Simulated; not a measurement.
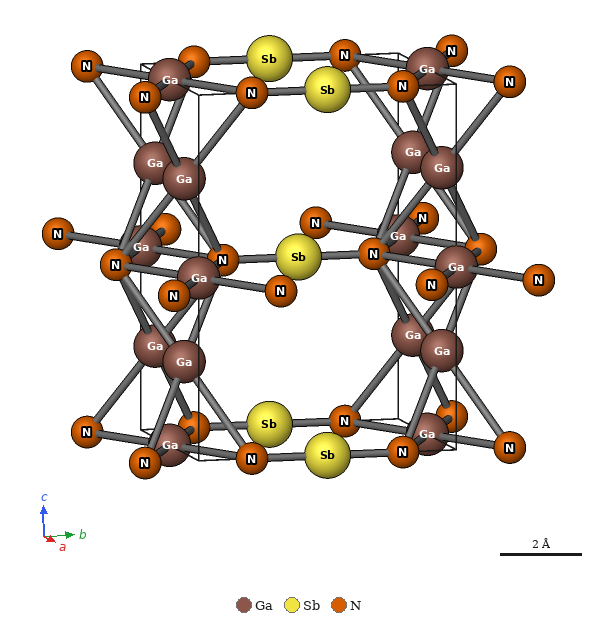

The input geometry (ball-and-stick view of the cell of the calculation, seen slightly off an axis; bonded neighbours outside the cell are drawn too). An atom can appear more than once, as a periodic image.

# Ga3SbN2: single-point calculation

Ga3SbN2 (P6/mmm, 12 atoms in the cell), computed with DFT PBE, scalar-relativistic, plane waves, PAW, no spin polarisation.

The structure was made by a generator, so it may or may not be a known phase.

Output
```
Engine: dft, x86_64-unknown-linux-gnu
Pseudopotentials: kind: paw
Pseudopotential: Ga, paw, valence charge 13, recommended cutoff 420 eV (normal), Ga.paw
Pseudopotential: Sb, paw, valence charge 15, recommended cutoff 420 eV (normal), Sb.paw
Pseudopotential: N, paw, valence charge 5, recommended cutoff 420 eV (normal), N.paw
Functional definition: PBE
  parameter kappa = 0.804
  parameter beta = 0.06672455060314922
  exchange = pbe_x(kappa = kappa, mu = beta*pi^2/3)
  correlation = pbe_c(beta = beta)
Crystal: 12 atoms, lattice volume = 319.844 Å³
Basis set: ecut = 420 eV, 6225 PW (Γ), exchange–correlation on 72×90×128 points (8 copies of the dense FFT grid, shifted against one another)
Bands: 77, of which v1, the nominal top of the filled ones, is band 64 counted from 1 (63 counted from 0)
Symmetry: 16 space group operations
Space group: P6/mmm (ITA 191), of the structure as read, at distance tolerance 6.8e-5 Å
k-points: 27 of 64
Non-local potential: Ga, projectors of the file, l = 0: 2, l = 1: 2, l = 2: 3, l = 3: 1
Non-local potential: Sb, projectors of the file, l = 0: 2, l = 1: 2, l = 2: 2, l = 3: 2
Non-local potential: N, projectors of the file, l = 0: 2, l = 1: 2, l = 2: 1
PAW form: soft (Blöchl's): semilocal exchange-correlation on the pseudo side does not see the compensation charge
PAW one-centre angular grid: Ga, 590 points (default); XC on 64 Gauss nodes
PAW one-centre angular grid: Sb, 590 points (default); XC on 64 Gauss nodes
PAW one-centre angular grid: N, 110 points (default); XC on 64 Gauss nodes
Initial density: superposition of atomic densities (neutral atoms: chi_scale 0, normalization atom), corrected by the library's trained network
Initial wavefunctions: pseudopotential atomic-orbital guess
Functional: x = pbe(κ = 0.804, μ = 0.2195149727645171), c = pbe(β = 0.06672455060314922)
SCF iter   1: F=—  HF=-37188.558638 eV  |F-HF|=—  |Δ(HF+E_count)|=         —  Δρ=7.19e-3  dr2=6.92e-1  ethr=1.77e-3  ⟨swp⟩=5.5  Hψ=8002  notcnv=0
preconditioner: auto → LDOS  [metal: Δε(μ)=0.029 eV  Ē_g=12.663 eV  σ=0.200 eV  W_gap=0.08  n_scr=60 (ndim 8)  ℏωp=21.6 eV  f_vac=0.200  D(μ)=5.09/eV (n_scr^D=32)  β→1.0]
SCF iter   2: F=—  HF=-37188.434418 eV  |F-HF|=—  |Δ(HF+E_count)|=   1.24e-1  Δρ=1.34e-3  dr2=4.69e-3  ethr=5.41e-4  ⟨swp⟩=1.6  Hψ=2434  notcnv=0  defer=6
SCF iter   3: F=—  HF=-37188.437484 eV  |F-HF|=—  |Δ(HF+E_count)|=   3.07e-3  Δρ=8.93e-4  dr2=2.98e-3  ethr=3.66e-6  ⟨swp⟩=2.0  Hψ=3771  notcnv=0  defer=6
SCF iter   4: F=—  HF=-37188.436616 eV  |F-HF|=—  |Δ(HF+E_count)|=   8.68e-4  Δρ=2.63e-4  dr2=1.37e-4  ethr=2.33e-6  ⟨swp⟩=2.0  Hψ=3466  notcnv=0  defer=6
SCF iter   5: F=—  HF=-37188.436598 eV  |F-HF|=—  |Δ(HF+E_count)|=   1.75e-5  Δρ=8.67e-5  dr2=3.17e-5  ethr=1.07e-7  ⟨swp⟩=2.0  Hψ=3474  notcnv=0  defer=6
SCF iter   6: F=—  HF=-37188.436514 eV  |F-HF|=—  |Δ(HF+E_count)|=   8.41e-5  Δρ=1.80e-5  dr2=1.07e-6  ethr=2.48e-8  ⟨swp⟩=2.0  Hψ=3471  notcnv=0  defer=6
SCF iter   7: F=-37188.436515 eV  HF=-37188.436515 eV  |F-HF|=3.52e-8  |Δ(HF+E_count)|=   1.05e-6  Δρ=5.06e-6  dr2=8.04e-8  ethr=7.81e-11  ⟨swp⟩=11.1  Hψ=9599  notcnv=0
SCF 1 converged in 7 iterations: F = -37188.436515 eV  dr2 = 8.04e-8
  greatest PAW one-centre occupation: 0.997 electrons in one spin orbital (limit 2), on the Sb atom at site 7 (counted from 0), in its partial waves of l = 2
SCF converged after 7 iterations
Free energy (F): -37188.436515 eV
Harris-Foulkes:  -37188.436515 eV  (|F-HF|=3.52e-8)
Internal energy: -37188.332121 eV  (E = F + TS)
E sigma→0 (E₀):  -37188.384318 eV
Entropy (-TS):   -0.104394 eV (-8.699 meV/atom)
Fermi energy:    4.787269 eV
--- Per-component energies (eV) ---
  E_band       = -1165.262972
  E_kinetic    = 1584.273948
  E_local      = -20497.239603  (includes V_loc(G=0)·N_el)
  E_nonlocal   = 3443.103361
  E_hartree    = 9306.347979
  E_xc         = -920.350081
  E_vxc        = -827.464740  (∫ρ·V_xc dr)
  E_paw        = -21560.572525  (= ΣΔE_a)
  E_vpaw       = -3480.621626  (= ΣTr[D̂ρ^β])
  E_aug_tail   = -0.000530  (compensation charges beyond the density's cutoff)
  E_ewald      = -8543.894670
  E_smearing   = -0.104394  (= −TS)
  E_closure    = -0.000000  (closes the sum)
  Σ components = -37188.436515   (vs F -37188.436515, Δ=0.00e0)
--- Forces (eV/Å), atoms counted from 1 ---
  atom   1  Ga     0.00000000     0.00000000     0.00000000
  atom   2  Ga     0.00000000     0.00000000     0.00000000
  atom   3  Ga     0.00000000     0.00000000    -0.00000000
  atom   4  Ga    -0.00000000    -0.00000000    -0.00000000
  atom   5  Ga     0.00000000     0.00000000     0.00000000
  atom   6  Ga     0.00000000     0.00000000     0.00000000
  atom   7  Sb    -0.00000000    -0.00000000    -0.00000000
  atom   8  Sb     0.00000000     0.00000000    -0.00000000
  atom   9  N      0.00000000     0.00000000     0.04023009
  atom  10  N     -0.00000000     0.00000000     0.04023009
  atom  11  N     -0.00000000     0.00000000    -0.04023009
  atom  12  N     -0.00000000     0.00000000    -0.04023009
  max |Σ_I F_I| component: 6.94e-18 eV/Å
--- Stress (GPa, compression-positive) ---
       -0.053448       0.154676      -0.000000
        0.154676      -0.232052       0.000000
        0.000000       0.000000      -0.147555
  P = ⅓ Tr σ = -0.1444 GPa (-1.444 kbar)
--- Band table (eV; the first three rows and the last of 27) ---
  k-point 0: bands = ["-25.0874", "-25.0874", "-25.0736", "-25.0735", "-25.0731", "-25.0731", "-24.8944", "-24.8944", "-24.8897", "-24.8896", "-10.7155", "-10.6030", "-10.5757", "-10.5698", "-10.4855", "-10.4506", "-10.4330", "-10.4278", "-10.3699", "-10.3660", "-10.3435", "-10.3358", "-10.3245", "-10.3165", "-10.3147", "-10.3076", "-10.3022", "-10.2897", "-10.2831", "-10.2272", "-10.2219", "-10.2169", "-10.1947", "-10.1854", "-10.1798", "-10.1754", "-10.0976", "-10.0906", "-10.0726", "-10.0294", "-9.9970", "-9.9576", "-9.2250", "-9.1695", "-4.3518", "-3.5177", "-3.2213", "-2.5211", "-1.4127", "0.1833", "0.9317", "0.9322", "1.7110", "1.7259", "1.7747", "1.7863", "2.1288", "2.5796", "2.5818", "2.8081", "2.9719", "2.9732", "3.1462", "3.4743", "3.9361", "4.5376", "4.9016", "4.9028", "5.2718", "5.9508", "5.9840", "6.0731", "6.3775", "7.6231", "7.6245", "8.2713", "8.6792"]
  k-point 1: bands = ["-25.0874", "-25.0874", "-25.0736", "-25.0735", "-25.0731", "-25.0731", "-24.8944", "-24.8944", "-24.8897", "-24.8896", "-10.6966", "-10.6128", "-10.5707", "-10.5495", "-10.4949", "-10.4772", "-10.4398", "-10.4344", "-10.4057", "-10.3720", "-10.3678", "-10.3647", "-10.3599", "-10.3168", "-10.2798", "-10.2689", "-10.2630", "-10.2568", "-10.2490", "-10.2283", "-10.2282", "-10.2206", "-10.1940", "-10.1918", "-10.1877", "-10.1485", "-10.1117", "-10.0999", "-10.0645", "-10.0259", "-10.0026", "-9.9774", "-9.2166", "-9.1774", "-4.2890", "-3.7973", "-2.9617", "-2.5711", "-1.1663", "0.2620", "0.5464", "0.7719", "1.2648", "1.7049", "1.7172", "1.7596", "2.2127", "2.7405", "2.7569", "2.8311", "2.9478", "3.1147", "3.4719", "3.5584", "4.2562", "4.2930", "5.0177", "5.2572", "5.3352", "5.5435", "5.7997", "5.9445", "6.8949", "7.3587", "7.6642", "8.1591", "8.2497"]
  k-point 2: bands = ["-25.0874", "-25.0874", "-25.0736", "-25.0736", "-25.0731", "-25.0731", "-24.8944", "-24.8944", "-24.8897", "-24.8897", "-10.6501", "-10.6501", "-10.5508", "-10.5508", "-10.4915", "-10.4915", "-10.4558", "-10.4558", "-10.4099", "-10.4099", "-10.3746", "-10.3746", "-10.3426", "-10.3426", "-10.2478", "-10.2478", "-10.2336", "-10.2336", "-10.2324", "-10.2324", "-10.2244", "-10.2244", "-10.1917", "-10.1917", "-10.1734", "-10.1734", "-10.1109", "-10.1109", "-10.0265", "-10.0265", "-10.0151", "-10.0151", "-9.1968", "-9.1968", "-4.1006", "-4.1006", "-2.7145", "-2.7145", "-0.4555", "-0.4555", "0.4819", "0.4819", "1.4699", "1.4699", "1.7347", "1.7347", "2.4388", "2.4388", "2.8883", "2.8883", "2.9868", "2.9868", "3.6158", "3.6158", "4.8723", "4.8723", "5.0675", "5.0675", "5.3708", "5.3708", "5.7189", "5.7189", "7.1941", "7.1941", "7.5830", "7.5830", "7.8319"]
  k-point 26: bands = ["-25.0873", "-25.0873", "-25.0736", "-25.0736", "-25.0730", "-25.0730", "-24.8944", "-24.8944", "-24.8897", "-24.8897", "-10.5961", "-10.5961", "-10.4279", "-10.4279", "-10.4279", "-10.4279", "-10.3563", "-10.3563", "-10.3453", "-10.3453", "-10.3259", "-10.3259", "-10.3217", "-10.3217", "-10.3134", "-10.3134", "-10.3056", "-10.3056", "-10.3027", "-10.3027", "-10.2986", "-10.2986", "-10.2790", "-10.2790", "-10.1883", "-10.1883", "-10.1698", "-10.1698", "-10.0659", "-10.0659", "-9.7496", "-9.7496", "-9.5210", "-9.5210", "-3.1690", "-3.1690", "-2.4813", "-2.4813", "-1.8965", "-1.8965", "0.2006", "0.2006", "0.5374", "0.5374", "0.8515", "0.8515", "1.5126", "1.5126", "3.3285", "3.3285", "4.2527", "4.2527", "4.8136", "4.8136", "5.1849", "5.1849", "5.4528", "5.4528", "6.1222", "6.1222", "6.1265", "6.1265", "6.6346", "6.6346", "8.7117", "8.7117", "9.2421"]
```

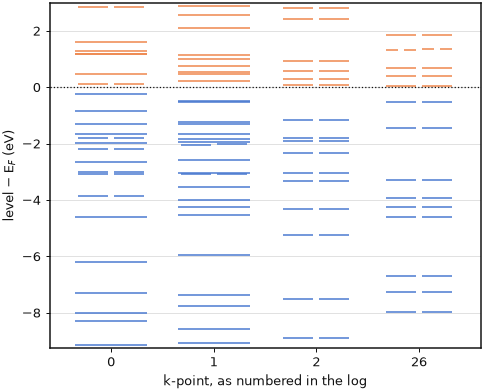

Kohn–Sham levels near the Fermi level (dotted) at the few k-points that the log prints; levels within 0.02 eV of each other stand side by side. The system is metallic on the full mesh.

This output came from the following input.

Input file
```yaml
crystal:
  lattice:
    - [-2.6401307245, 4.5728405534, 0.0]
    - [0.0, 0.0, 6.6231730421]
    - [7.9203921734, 4.5728405534, 0.0]
  atoms:
    - { symbol: Ga, position: [0.75, 0.0, 0.25] }
    - { symbol: Ga, position: [0.25, 0.0, 0.75] }
    - { symbol: Ga, position: [0.5, 0.0, 0.0] }
    - { symbol: Ga, position: [0.0, 0.0, 0.5] }
    - { symbol: Ga, position: [0.25, 0.0, 0.25] }
    - { symbol: Ga, position: [0.75, 0.0, 0.75] }
    - { symbol: Sb, position: [0.5, 0.5, 0.5] }
    - { symbol: Sb, position: [0.0, 0.5, 0.0] }
    - { symbol: "N", position: [0.5, 0.2071461294, 0.5] }
    - { symbol: "N", position: [0.0, 0.2071461294, 0.0] }
    - { symbol: "N", position: [0.5, 0.7928538706, 0.5] }
    - { symbol: "N", position: [0.0, 0.7928538706, 0.0] }
basis:
  ecutwfc: 420
kpoints:
  mp_grid: { grid: [4, 4, 4] }
hamiltonian:
  xc: pbe
scf:
  occupations: { method: gaussian, width: 0.2 }
  lower_state_search: "off"
output:
  forces: true
  stress: true
  eigenvalues: true
```

Launched with:
```bash
dft run input.yaml --threads 1 --pin off --max-ram 2560MiB --backend cpu --events-out ev --progress --plain --runs-dir out
```

Summary

| quantity | value |
| --- | --- |
| outcome | converged |
| space group (tolerance 0.01 Å) | P6/mmm (191) |
| electrons treated | 128 |
| free energy | −37188.4365 eV |
| Fermi energy | 4.787 eV |
| gap on the k-point mesh | none (metallic) |
| pressure | −0.14 GPa |
| largest force (length of the vector) | 0.040 eV/Å |
| hardware | 1 thread of AMD EPYC (Zen 3), 189 GiB of memory available, shared host |
| wall time | 73 s |
| peak memory | 0.81 GiB |
